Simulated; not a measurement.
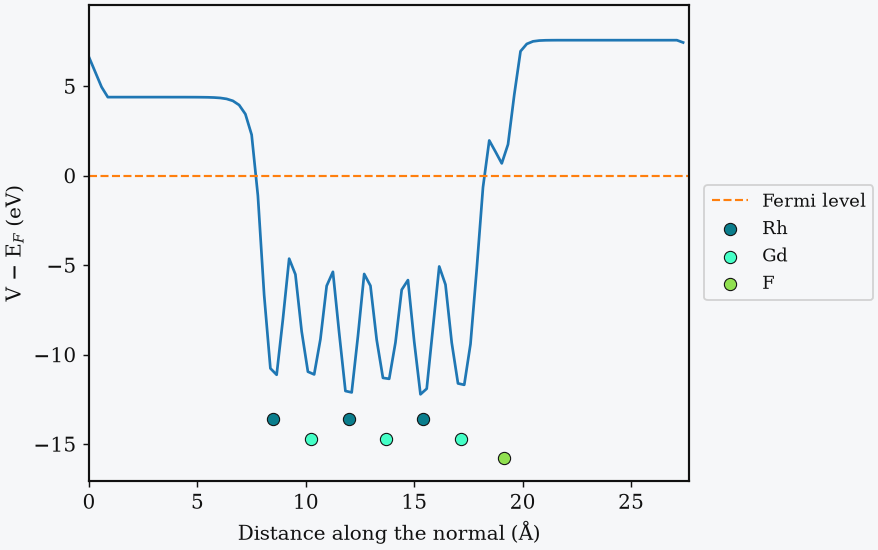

Plane-averaged electrostatic potential energy of an electron across the slab; circles at the bottom mark the heights of the atoms (positions after relaxation).

This input was run:

```
crystal:
  lattice:
    - [3.4743844596, 0.0, 0.0]
    - [0.0, 3.4743844596, 0.0]
    - [0.0, 0.0, 27.6859611489]
  atoms:
    - { symbol: Rh, position: [0.5, 0.5, 0.3070148063] }
    - { symbol: Gd, position: [0.0, 0.0, 0.3697611282], spin: 7.8 }
    - { symbol: Rh, position: [0.5, 0.5, 0.4325074501] }
    - { symbol: Gd, position: [0.0, 0.0, 0.494550728], spin: 7.8 }
    - { symbol: Rh, position: [0.5, 0.5, 0.5614479736], spin: -0.16 }
    - { symbol: Gd, position: [0.0, 0.0, 0.6171822273], spin: 7.87 }
    - { symbol: F, position: [0.0, 0.0, 0.7089254754], spin: 1.0 }
basis:
  ecutwfc: 420
kpoints:
  mp_grid: { grid: [8, 8, 1] }
hamiltonian:
  xc: pbe
  hubbard: { sites: [{ species: Gd, l: f, u_eff: 6.0 }] }
scf:
  occupations: { method: gaussian, width: 0.1 }
  lower_state_search: "off"
output:
  forces: true
  eigenvalues: true
  populations: true
magnetization:
  spin_polarized: true
relax:
  adjacent_minimum: "off"
  f_tol: 0.03
  max_steps: 70
  constraints: [{ sites: [0, 1, 2] }]
efield:
  axis: 3
  dipole_correction: true
  ramp_width: 0.04
```

Launched with:
```bash
dft run input.yaml --threads 4 --pin off --max-ram 10240MiB --backend cpu --events-out ev --progress --plain --runs-dir out
```

**What is the work function?**

The work function is 7.57 eV at the right face and 4.39 eV at the left.

**How thick are slab and vacuum?**

The outermost atoms are 10.6 Å apart, which leaves 17.0 Å of vacuum in a cell 27.7 Å high.

The run may have settled in a state above the lowest, so this need not be the ground state. Spin-orbit coupling is left out, which matters for Gd.

Time and hardware: the PBE+U relaxation behind this (7 atoms in its input) took 3 min (wall time) on 4 threads of Arm Neoverse V2, with a peak memory of 1.3 GiB. The host was shared, so the time is rough. The program was a development build.
